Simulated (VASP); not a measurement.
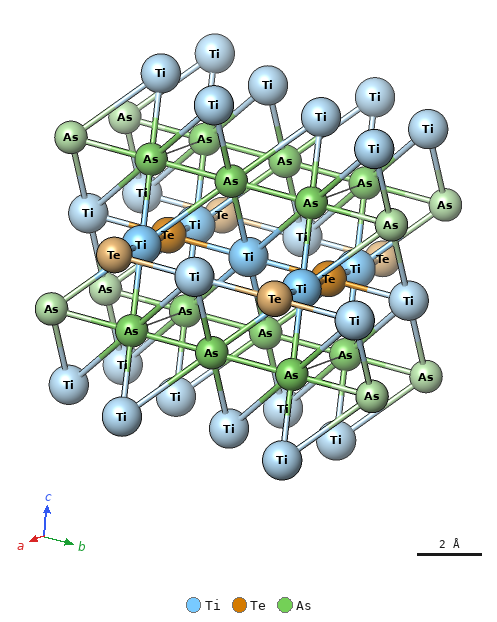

**Figure 1.** The starting structure (ball-and-stick view of the cell of the calculation, seen slightly off an axis; neighbours outside the cell are drawn fainter). An atom can appear more than once, as a periodic image.

# Ti2TeAs2: geometry relaxation (part 1 of 7)

Ti2TeAs2 (P-1, 5 atoms in the cell), computed with Kohn-Sham DFT of a periodic cell, PBE, VASP PAW PBE potentials, recommended, no spin polarisation (VASP 6.6.1).

The structure was built on a prototype by a generator; it need not be a known phase. The run did not end well.

## INCAR
```
PREC = Normal
ENCUT = 520
EDIFF = 1E-4
ISMEAR = 0
SIGMA = 0.15
LREAL = False
LASPH = True
NELM = 60
ALGO = Fast
ISIF = 3
LWAVE = False
LCHARG = False
GGA = PE
IBRION = 2
NSW = 24
EDIFFG = -0.08
```

## KPOINTS
```
Automatic mesh
0
Gamma
  4 3 3
```

## POSCAR
```
Ti2TeAs2
1.0
    4.4171533600      0.0000000000      0.0000000000
   -1.0515515900      5.1969771700      0.0000000000
   -1.5918338200     -1.2590840500      5.1020367300
Ti Te As
2 1 2
Direct
    0.5000000000      0.5000000000      0.5000000000
    0.0000000000      0.0000000000      0.5000000000
    0.5000000000      0.0000000000      0.5000000000
    0.0000000000      0.5000000000      0.0000000000
    0.0000000000      0.0000000000      0.0000000000
```

Run on 1 thread of Intel Xeon (Sapphire Rapids), 176 GiB of memory available, shared host.

Command:
```bash
cat potpaw_PBE.64/Ti_sv/POTCAR potpaw_PBE.64/Te/POTCAR potpaw_PBE.64/As/POTCAR > POTCAR
mpirun -np 1 vasp_std > vasp.out
```

## OSZICAR
```
N       E                     dE             d eps       ncg     rms          rms(c)
DAV:   1     0.407091245484E+03    0.40709E+03   -0.19631E+04   912   0.166E+03
DAV:   2     0.263058316399E+02   -0.38079E+03   -0.37756E+03   952   0.463E+02
DAV:   3    -0.228378521686E+02   -0.49144E+02   -0.48726E+02  1640   0.137E+02
DAV:   4    -0.274336943436E+02   -0.45958E+01   -0.45845E+01  1416   0.369E+01
DAV:   5    -0.277309688842E+02   -0.29727E+00   -0.29724E+00  1328   0.783E+00    0.178E+01
RMM:   6    -0.252797255208E+02    0.24512E+01   -0.42182E+01  1319   0.361E+01    0.917E+00
RMM:   7    -0.238669135880E+02    0.14128E+01   -0.41931E+00  1216   0.165E+01    0.505E+00
RMM:   8    -0.240168593442E+02   -0.14995E+00   -0.25220E+00  1334   0.728E+00    0.349E+00
RMM:   9    -0.239777918410E+02    0.39068E-01   -0.81252E-01  1339   0.632E+00    0.131E+00
RMM:  10    -0.240235959048E+02   -0.45804E-01   -0.62561E-01  1383   0.370E+00    0.696E-01
RMM:  11    -0.240437127655E+02   -0.20117E-01   -0.26746E-01  1379   0.255E+00    0.311E-01
RMM:  12    -0.240652650514E+02   -0.21552E-01   -0.22563E-01  1443   0.174E+00    0.286E-01
RMM:  13    -0.240718527404E+02   -0.65877E-02   -0.88718E-02  1349   0.138E+00    0.771E-02
RMM:  14    -0.240828896677E+02   -0.11037E-01   -0.11341E-01  1303   0.979E-01    0.103E-01
RMM:  15    -0.240871783938E+02   -0.42887E-02   -0.46500E-02  1231   0.742E-01    0.116E-01
RMM:  16    -0.240926443809E+02   -0.54660E-02   -0.55420E-02  1204   0.604E-01    0.208E-01
RMM:  17    -0.240957086917E+02   -0.30643E-02   -0.31279E-02  1163   0.529E-01    0.248E-01
RMM:  18    -0.240980429597E+02   -0.23343E-02   -0.28746E-02  1159   0.450E-01    0.247E-01
RMM:  19    -0.240993337199E+02   -0.12908E-02   -0.17886E-02  1121   0.388E-01    0.233E-01
RMM:  20    -0.241017125509E+02   -0.23788E-02   -0.19505E-02  1119   0.357E-01    0.318E-01
RMM:  21    -0.241018420228E+02   -0.12947E-03   -0.10964E-02  1093   0.329E-01    0.265E-01
RMM:  22    -0.241027744310E+02   -0.93241E-03   -0.13034E-02  1028   0.272E-01    0.257E-01
RMM:  23    -0.241031768617E+02   -0.40243E-03   -0.70093E-03   931   0.234E-01    0.245E-01
RMM:  24    -0.241038071725E+02   -0.63031E-03   -0.78901E-03   947   0.214E-01    0.247E-01
RMM:  25    -0.241043375618E+02   -0.53039E-03   -0.54569E-03   836   0.190E-01    0.260E-01
RMM:  26    -0.241046742302E+02   -0.33667E-03   -0.51083E-03   861   0.180E-01    0.257E-01
RMM:  27    -0.241049365370E+02   -0.26231E-03   -0.39655E-03   860   0.171E-01    0.256E-01
RMM:  28    -0.241052666495E+02   -0.33011E-03   -0.35830E-03   793   0.159E-01    0.265E-01
RMM:  29    -0.241054672737E+02   -0.20062E-03   -0.29223E-03   772   0.152E-01    0.266E-01
RMM:  30    -0.241054848406E+02   -0.17567E-04   -0.26323E-03   894   0.157E-01    0.250E-01
RMM:  31    -0.241055977528E+02   -0.11291E-03   -0.21869E-03   898   0.146E-01    0.243E-01
RMM:  32    -0.241057372323E+02   -0.13948E-03   -0.18197E-03   854   0.141E-01    0.250E-01
RMM:  33    -0.241058395013E+02   -0.10227E-03   -0.17298E-03   856   0.138E-01    0.248E-01
RMM:  34    -0.241057887717E+02    0.50730E-04   -0.15403E-03   933   0.142E-01    0.233E-01
RMM:  35    -0.241064327035E+02   -0.64393E-03   -0.17007E-03   789   0.147E-01    0.282E-01
RMM:  36    -0.241065088648E+02   -0.76161E-04   -0.13224E-03   819   0.127E-01    0.285E-01
RMM:  37    -0.241062443479E+02    0.26452E-03   -0.84427E-04   731   0.125E-01    0.262E-01
RMM:  38    -0.241062575387E+02   -0.13191E-04   -0.85085E-04   689   0.118E-01
   1 F= -.24106258E+02 E0= -.24084366E+02  d E =-.241063E+02
       N       E                     dE             d eps       ncg     rms          rms(c)
DAV:   1    -0.912264496124E+02   -0.67120E+02   -0.15119E+03  1256   0.407E+02    0.873E+01
RMM:   2    -0.307115971437E+02    0.60515E+02   -0.49973E+02  1171   0.223E+02    0.335E+01
RMM:   3    -0.126060508180E+02    0.18106E+02   -0.21153E+02  1238   0.114E+02    0.178E+01
RMM:   4    -0.193170566640E+02   -0.67110E+01   -0.11215E+02  1307   0.563E+01    0.174E+01
RMM:   5    -0.152154748526E+02    0.41016E+01   -0.53287E+01  1303   0.422E+01    0.121E+01
RMM:   6    -0.147311819485E+02    0.48429E+00   -0.30900E+01  1311   0.252E+01    0.938E+00
RMM:   7    -0.164703951941E+02   -0.17392E+01   -0.22780E+01  1331   0.191E+01    0.101E+01
RMM:   8    -0.179559223100E+02   -0.14855E+01   -0.17579E+01  1346   0.178E+01    0.854E+00
RMM:   9    -0.181522840352E+02   -0.19636E+00   -0.12672E+01  1358   0.137E+01    0.283E+00
RMM:  10    -0.191827614947E+02   -0.10305E+01   -0.10472E+01  1426   0.908E+00    0.181E+00
RMM:  11    -0.197547999790E+02   -0.57204E+00   -0.59110E+00  1481   0.673E+00    0.156E+00
RMM:  12    -0.204261149500E+02   -0.67131E+00   -0.68073E+00  1517   0.550E+00    0.171E+00
RMM:  13    -0.208865997644E+02   -0.46048E+00   -0.44544E+00  1509   0.489E+00    0.222E+00
RMM:  14    -0.215452896976E+02   -0.65869E+00   -0.46736E+00  1318   0.556E+00    0.370E+00
RMM:  15    -0.215775804594E+02   -0.32291E-01   -0.24602E+00  1298   0.496E+00    0.328E+00
RMM:  16    -0.215713281956E+02    0.62523E-02   -0.47380E+00  1452   0.754E+00    0.767E-01
RMM:  17    -0.218110502683E+02   -0.23972E+00   -0.18396E+00  1310   0.539E+00    0.147E+00
RMM:  18    -0.220349339909E+02   -0.22388E+00   -0.32286E+00  1360   0.517E+00    0.364E-01
RMM:  19    -0.224581037441E+02   -0.42317E+00   -0.41375E+00  1384   0.418E+00    0.822E-01
RMM:  20    -0.226578311752E+02   -0.19973E+00   -0.19886E+00  1451   0.318E+00    0.883E-01
RMM:  21    -0.228116432173E+02   -0.15381E+00   -0.16845E+00  1340   0.294E+00    0.769E-01
RMM:  22    -0.229990006525E+02   -0.18736E+00   -0.18447E+00  1334   0.264E+00    0.821E-01
RMM:  23    -0.231219842892E+02   -0.12298E+00   -0.12688E+00  1327   0.252E+00    0.882E-01
RMM:  24    -0.232688794360E+02   -0.14690E+00   -0.14755E+00  1211   0.218E+00    0.961E-01
RMM:  25    -0.233601210868E+02   -0.91242E-01   -0.85008E-01  1371   0.240E+00    0.112E+00
RMM:  26    -0.234943396251E+02   -0.13422E+00   -0.12230E+00  1383   0.232E+00    0.137E+00
RMM:  27    -0.235692417574E+02   -0.74902E-01   -0.75529E-01  1221   0.197E+00    0.146E+00
RMM:  28    -0.236600278741E+02   -0.90786E-01   -0.89710E-01  1078   0.179E+00    0.159E+00
RMM:  29    -0.237424510195E+02   -0.82423E-01   -0.80945E-01  1031   0.170E+00    0.168E+00
RMM:  30    -0.238387353419E+02   -0.96284E-01   -0.92437E-01  1136   0.166E+00    0.182E+00
RMM:  31    -0.239186658439E+02   -0.79931E-01   -0.79735E-01   989   0.156E+00    0.193E+00
RMM:  32    -0.239922682319E+02   -0.73602E-01   -0.74425E-01  1032   0.148E+00    0.204E+00
RMM:  33    -0.240390811951E+02   -0.46813E-01   -0.53196E-01  1041   0.143E+00    0.208E+00
RMM:  34    -0.240937083227E+02   -0.54627E-01   -0.51093E-01  1007   0.135E+00    0.219E+00
RMM:  35    -0.241315313221E+02   -0.37823E-01   -0.38412E-01   936   0.127E+00    0.225E+00
RMM:  36    -0.241758187905E+02   -0.44287E-01   -0.37880E-01  1102   0.126E+00    0.236E+00
RMM:  37    -0.242049617266E+02   -0.29143E-01   -0.29019E-01   943   0.117E+00    0.242E+00
RMM:  38    -0.242206883253E+02   -0.15727E-01   -0.29226E-01  1087   0.116E+00    0.242E+00
RMM:  39    -0.242465924979E+02   -0.25904E-01   -0.21072E-01   888   0.109E+00    0.248E+00
RMM:  40    -0.242687713788E+02   -0.22179E-01   -0.23003E-01   752   0.102E+00    0.253E+00
RMM:  41    -0.242879603430E+02   -0.19189E-01   -0.18148E-01   856   0.993E-01    0.257E+00
RMM:  42    -0.243090522589E+02   -0.21092E-01   -0.18997E-01   891   0.965E-01    0.262E+00
RMM:  43    -0.243127621357E+02   -0.37099E-02   -0.17529E-01  1095   0.986E-01    0.261E+00
RMM:  44    -0.243099123239E+02    0.28498E-02   -0.18496E-01  1279   0.106E+00    0.254E+00
RMM:  45    -0.243178691617E+02   -0.79568E-02   -0.14450E-01  1054   0.925E-01    0.252E+00
RMM:  46    -0.243277157483E+02   -0.98466E-02   -0.14692E-01   993   0.878E-01    0.252E+00
RMM:  47    -0.243261609773E+02    0.15548E-02   -0.17042E-01  1210   0.965E-01    0.246E+00
RMM:  48    -0.243340287629E+02   -0.78678E-02   -0.11036E-01  1030   0.851E-01    0.245E+00
RMM:  49    -0.243410394399E+02   -0.70107E-02   -0.12072E-01  1055   0.817E-01    0.244E+00
RMM:  50    -0.243470061920E+02   -0.59668E-02   -0.10456E-01   968   0.786E-01    0.243E+00
RMM:  51    -0.243544914257E+02   -0.74852E-02   -0.84543E-02   901   0.762E-01    0.243E+00
RMM:  52    -0.243399763484E+02    0.14515E-01   -0.12151E-01  1377   0.100E+00    0.227E+00
RMM:  53    -0.243339044172E+02    0.60719E-02   -0.11180E-01  1249   0.905E-01    0.214E+00
RMM:  54    -0.243393773990E+02   -0.54730E-02   -0.46832E-02   976   0.744E-01    0.215E+00
RMM:  55    -0.243456277716E+02   -0.62504E-02   -0.65358E-02   879   0.695E-01    0.215E+00
RMM:  56    -0.243456311399E+02   -0.33683E-05   -0.68907E-02  1059   0.723E-01    0.212E+00
RMM:  57    -0.243444017630E+02    0.12294E-02   -0.64967E-02  1106   0.733E-01    0.208E+00
RMM:  58    -0.243517129683E+02   -0.73112E-02   -0.22347E-02   917   0.688E-01    0.211E+00
RMM:  59    -0.243525758722E+02   -0.86290E-03   -0.58459E-02   901   0.663E-01    0.209E+00
RMM:  60    -0.243517707308E+02    0.80514E-03   -0.48575E-02   998   0.660E-01
   2 F= -.24351771E+02 E0= -.24316469E+02  d E =-.245513E+00
       N       E                     dE             d eps       ncg     rms          rms(c)
DAV:   1    -0.358093564506E+02   -0.11457E+02   -0.37758E+02  1120   0.191E+02    0.232E+01
RMM:   2    -0.277645160731E+02    0.80448E+01   -0.47613E+01  1231   0.562E+01    0.109E+01
RMM:   3    -0.264797049752E+02    0.12848E+01   -0.10694E+01  1285   0.231E+01    0.680E+00
RMM:   4    -0.265339718892E+02   -0.54267E-01   -0.92345E+00  1328   0.175E+01    0.615E+00
RMM:   5    -0.260933495891E+02    0.44062E+00   -0.24778E+00  1337   0.120E+01    0.194E+00
RMM:   6    -0.261830307212E+02   -0.89681E-01   -0.12456E+00  1455   0.593E+00    0.932E-01
RMM:   7    -0.262548646060E+02   -0.71834E-01   -0.71634E-01  1553   0.376E+00    0.698E-01
RMM:   8    -0.262894636004E+02   -0.34599E-01   -0.34471E-01  1478   0.280E+00    0.364E-01
RMM:   9    -0.263234227194E+02   -0.33959E-01   -0.36182E-01  1493   0.230E+00    0.224E-01
RMM:  10    -0.263401941242E+02   -0.16771E-01   -0.18563E-01  1573   0.168E+00    0.148E-01
RMM:  11    -0.263566399984E+02   -0.16446E-01   -0.16881E-01  1518   0.135E+00    0.295E-01
RMM:  12    -0.263663041466E+02   -0.96641E-02   -0.98633E-02  1433   0.114E+00    0.366E-01
RMM:  13    -0.263738157877E+02   -0.75116E-02   -0.84247E-02  1404   0.970E-01    0.389E-01
RMM:  14    -0.263777946179E+02   -0.39788E-02   -0.56277E-02  1393   0.863E-01    0.328E-01
RMM:  15    -0.263824857941E+02   -0.46912E-02   -0.53417E-02  1350   0.733E-01    0.330E-01
RMM:  16    -0.263858640305E+02   -0.33782E-02   -0.35811E-02  1333   0.634E-01    0.354E-01
RMM:  17    -0.263881005200E+02   -0.22365E-02   -0.33139E-02  1326   0.593E-01    0.295E-01
RMM:  18    -0.263897693694E+02   -0.16688E-02   -0.24502E-02  1298   0.523E-01    0.244E-01
RMM:  19    -0.263908959389E+02   -0.11266E-02   -0.22720E-02  1389   0.557E-01    0.874E-02
RMM:  20    -0.263925828386E+02   -0.16869E-02   -0.19306E-02  1310   0.468E-01    0.362E-02
RMM:  21    -0.263936655039E+02   -0.10827E-02   -0.11915E-02  1097   0.367E-01    0.362E-02
RMM:  22    -0.263948644707E+02   -0.11990E-02   -0.12425E-02  1156   0.328E-01    0.510E-02
RMM:  23    -0.263956917040E+02   -0.82723E-03   -0.89325E-03  1074   0.284E-01    0.511E-02
RMM:  24    -0.263964920035E+02   -0.80030E-03   -0.82610E-03  1063   0.268E-01    0.621E-02
RMM:  25    -0.263970734920E+02   -0.58149E-03   -0.67894E-03  1041   0.246E-01    0.498E-02
RMM:  26    -0.263976385699E+02   -0.56508E-03   -0.64894E-03  1092   0.236E-01    0.378E-02
RMM:  27    -0.263981250139E+02   -0.48644E-03   -0.51597E-03   909   0.205E-01    0.454E-02
RMM:  28    -0.263985508297E+02   -0.42582E-03   -0.45989E-03   895   0.190E-01    0.423E-02
RMM:  29    -0.263989298409E+02   -0.37901E-03   -0.40668E-03   842   0.180E-01    0.445E-02
RMM:  30    -0.263992529861E+02   -0.32315E-03   -0.34852E-03   830   0.171E-01    0.468E-02
RMM:  31    -0.263995556169E+02   -0.30263E-03   -0.32534E-03   817   0.165E-01    0.498E-02
RMM:  32    -0.263998102710E+02   -0.25465E-03   -0.27689E-03   869   0.159E-01    0.513E-02
RMM:  33    -0.264000495328E+02   -0.23926E-03   -0.25935E-03   791   0.151E-01    0.532E-02
RMM:  34    -0.264002373206E+02   -0.18779E-03   -0.21683E-03   927   0.156E-01    0.453E-02
RMM:  35    -0.264004205332E+02   -0.18321E-03   -0.21045E-03   915   0.152E-01    0.356E-02
RMM:  36    -0.264005904091E+02   -0.16988E-03   -0.18000E-03   862   0.142E-01    0.401E-02
RMM:  37    -0.264007324022E+02   -0.14199E-03   -0.16533E-03   766   0.137E-01    0.374E-02
RMM:  38    -0.264008539269E+02   -0.12152E-03   -0.13963E-03   739   0.132E-01    0.389E-02
RMM:  39    -0.264009740169E+02   -0.12009E-03   -0.13658E-03   717   0.131E-01    0.405E-02
RMM:  40    -0.264010742798E+02   -0.10026E-03   -0.11376E-03   688   0.127E-01    0.435E-02
RMM:  41    -0.264011772455E+02   -0.10297E-03   -0.11863E-03   725   0.128E-01    0.454E-02
RMM:  42    -0.264012594148E+02   -0.82169E-04   -0.97929E-04   705   0.125E-01
   3 F= -.26401259E+02 E0= -.26372540E+02  d E =-.229500E+01
       N       E                     dE             d eps       ncg     rms          rms(c)
DAV:   1    -0.278579726771E+02   -0.14568E+01   -0.37668E+01  1264   0.635E+01    0.104E+01
RMM:   2    -0.318282882464E+02   -0.39703E+01   -0.22271E+01  1266   0.282E+01    0.151E+01
RMM:   3    -0.269602519920E+02    0.48680E+01   -0.56898E+00  1203   0.189E+01    0.414E+00
RMM:   4    -0.265087352242E+02    0.45152E+00   -0.18258E+00  1274   0.780E+00    0.173E+00
RMM:   5    -0.266176509365E+02   -0.10892E+00   -0.22415E+00  1292   0.591E+00    0.222E+00
RMM:   6    -0.265188728495E+02    0.98778E-01   -0.56391E-01  1298   0.552E+00    0.832E-01
RMM:   7    -0.265303997159E+02   -0.11527E-01   -0.21271E-01  1469   0.199E+00    0.563E-01
RMM:   8    -0.265342303802E+02   -0.38307E-02   -0.88560E-02  1402   0.132E+00    0.401E-01
RMM:   9    -0.265368884969E+02   -0.26581E-02   -0.40285E-02  1436   0.994E-01    0.217E-01
RMM:  10    -0.265416927288E+02   -0.48042E-02   -0.51492E-02  1399   0.983E-01    0.134E-01
RMM:  11    -0.265432091583E+02   -0.15164E-02   -0.21171E-02  1424   0.611E-01    0.118E-01
RMM:  12    -0.265446548231E+02   -0.14457E-02   -0.16482E-02  1306   0.450E-01    0.869E-02
RMM:  13    -0.265451873409E+02   -0.53252E-03   -0.66863E-03  1263   0.371E-01    0.477E-02
RMM:  14    -0.265458455966E+02   -0.65826E-03   -0.68773E-03  1250   0.340E-01    0.236E-02
RMM:  15    -0.265462927943E+02   -0.44720E-03   -0.50151E-03  1158   0.275E-01    0.119E-02
RMM:  16    -0.265466549573E+02   -0.36216E-03   -0.39093E-03  1097   0.226E-01    0.867E-03
RMM:  17    -0.265468943798E+02   -0.23942E-03   -0.26451E-03  1023   0.197E-01    0.149E-02
RMM:  18    -0.265471127772E+02   -0.21840E-03   -0.23702E-03   928   0.177E-01    0.288E-02
RMM:  19    -0.265472702822E+02   -0.15751E-03   -0.18133E-03   897   0.166E-01    0.259E-02
RMM:  20    -0.265474083513E+02   -0.13807E-03   -0.16134E-03   983   0.161E-01    0.201E-02
RMM:  21    -0.265475172568E+02   -0.10891E-03   -0.12677E-03   825   0.148E-01    0.209E-02
RMM:  22    -0.265476136776E+02   -0.96421E-04   -0.11446E-03   814   0.142E-01    0.238E-02
RMM:  23    -0.265476951251E+02   -0.81447E-04   -0.98452E-04   828   0.138E-01
   4 F= -.26547695E+02 E0= -.26515167E+02  d E =-.244144E+01
       N       E                     dE             d eps       ncg     rms          rms(c)
DAV:   1    -0.265574267797E+02   -0.98131E-02   -0.25296E-01  1288   0.519E+00    0.716E-01
RMM:   2    -0.265775624856E+02   -0.20136E-01   -0.14089E-01  1289   0.224E+00    0.142E+00
RMM:   3    -0.265505904068E+02    0.26972E-01   -0.27103E-02  1178   0.138E+00    0.198E-01
RMM:   4    -0.265499292903E+02    0.66112E-03   -0.81904E-03  1286   0.430E-01    0.106E-01
RMM:   5    -0.265499944594E+02   -0.65169E-04   -0.40808E-03  1197   0.294E-01    0.437E-02
RMM:   6    -0.265500698453E+02   -0.75386E-04   -0.13550E-03  1095   0.169E-01    0.290E-02
RMM:   7    -0.265501138985E+02   -0.44053E-04   -0.59026E-04   878   0.120E-01
   5 F= -.26550114E+02 E0= -.26517249E+02  d E =-.244386E+01
       N       E                     dE             d eps       ncg     rms          rms(c)
DAV:   1    -0.300422626117E+02   -0.34922E+01   -0.97540E+01  1104   0.106E+02    0.132E+01
RMM:   2    -0.273109067476E+02    0.27314E+01   -0.16508E+01  1193   0.361E+01    0.621E+00
RMM:   3    -0.277773895015E+02   -0.46648E+00   -0.66913E+00  1312   0.157E+01    0.743E+00
RMM:   4    -0.268229078539E+02    0.95448E+00   -0.15477E+00  1255   0.106E+01    0.204E+00
RMM:   5    -0.268341010026E+02   -0.11193E-01   -0.12601E+00  1371   0.549E+00    0.121E+00
RMM:   6    -0.268464674514E+02   -0.12366E-01   -0.34927E-01  1446   0.331E+00    0.627E-01
RMM:   7    -0.268634656851E+02   -0.16998E-01   -0.16299E-01  1583   0.205E+00    0.520E-01
RMM:   8    -0.268770277881E+02   -0.13562E-01   -0.12620E-01  1521   0.161E+00    0.212E-01
RMM:   9    -0.268841619434E+02   -0.71342E-02   -0.68202E-02  1583   0.124E+00    0.132E-01
RMM:  10    -0.268892316924E+02   -0.50697E-02   -0.54374E-02  1541   0.974E-01    0.834E-02
RMM:  11    -0.268922118422E+02   -0.29801E-02   -0.32146E-02  1457   0.768E-01    0.101E-01
RMM:  12    -0.268949730157E+02   -0.27612E-02   -0.27913E-02  1471   0.669E-01    0.240E-01
RMM:  13    -0.268961262978E+02   -0.11533E-02   -0.15298E-02  1418   0.617E-01    0.833E-02
RMM:  14    -0.268976350150E+02   -0.15087E-02   -0.16452E-02  1337   0.490E-01    0.640E-02
RMM:  15    -0.268983950828E+02   -0.76007E-03   -0.86044E-03  1294   0.406E-01    0.603E-02
RMM:  16    -0.268992155999E+02   -0.82052E-03   -0.88958E-03  1254   0.350E-01    0.756E-02
RMM:  17    -0.268996850078E+02   -0.46941E-03   -0.53742E-03  1196   0.308E-01    0.607E-02
RMM:  18    -0.269001830707E+02   -0.49806E-03   -0.53905E-03  1193   0.274E-01    0.880E-02
RMM:  19    -0.269005240950E+02   -0.34102E-03   -0.37245E-03  1090   0.243E-01    0.108E-01
RMM:  20    -0.269008164326E+02   -0.29234E-03   -0.33365E-03  1036   0.221E-01    0.111E-01
RMM:  21    -0.269010568290E+02   -0.24040E-03   -0.26179E-03  1018   0.205E-01    0.125E-01
RMM:  22    -0.269012457059E+02   -0.18888E-03   -0.22502E-03   956   0.188E-01    0.126E-01
```

Timing: the PBE cell relaxation behind this (5 atoms in its input) lasted 24 min of wall time on one MPI rank of Intel Xeon Platinum 8488C (Sapphire Rapids). The machine was shared, so the time is rough.
